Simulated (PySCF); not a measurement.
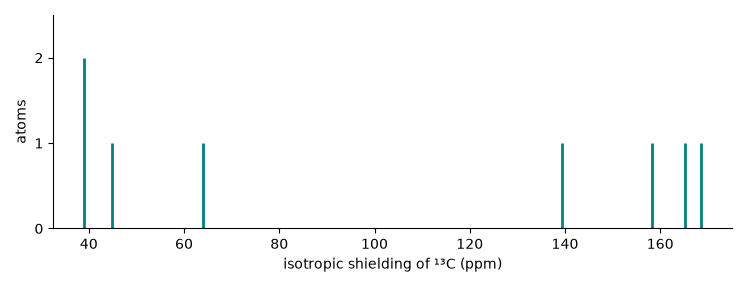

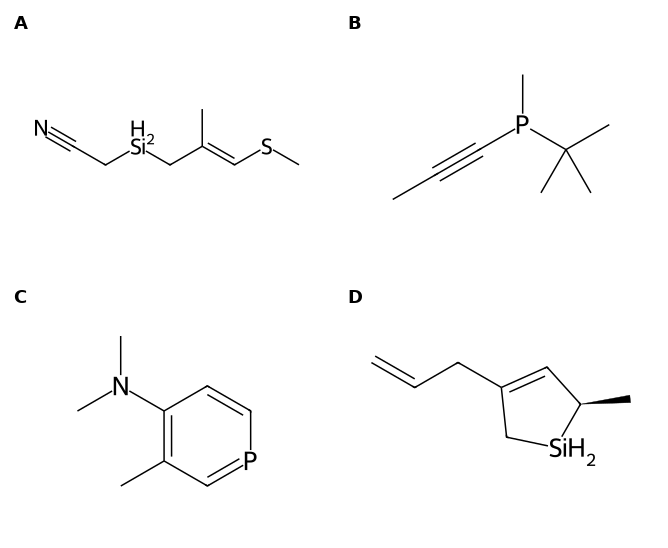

The sticks are computed shieldings of one of the molecules, for one fixed geometry (GFN2-xTB) with near-equal lines merged to their mean. Low shielding means a high chemical shift. Method: GIAO PBE0/pcSseg-1 NMR shielding, non-relativistic, gas phase (PySCF 2.14.0).

### Match the spectrum to a structure.

D, `C=CCC1=C[C@@H](C)[SiH2]C1`. Its 8 C atoms give lines at 39.0 (2 atoms), 45.0, 64.0, 139.4, 158.3, 165.1, 168.6 ppm.

The geometry is semi-empirical. Around P, Si such bond lengths and angles can be off by a tenth of an ångström or more and by several degrees, and values that hang on the shape move with them.

Run times: 4 timed runs behind this (PBE0/pcSseg-1 NMR shielding; inputs of 22 to 24 atoms) took 1.9 to 2.3 min of wall time each, on one thread of Arm Neoverse N1. The hosts were shared, so the times are rough.
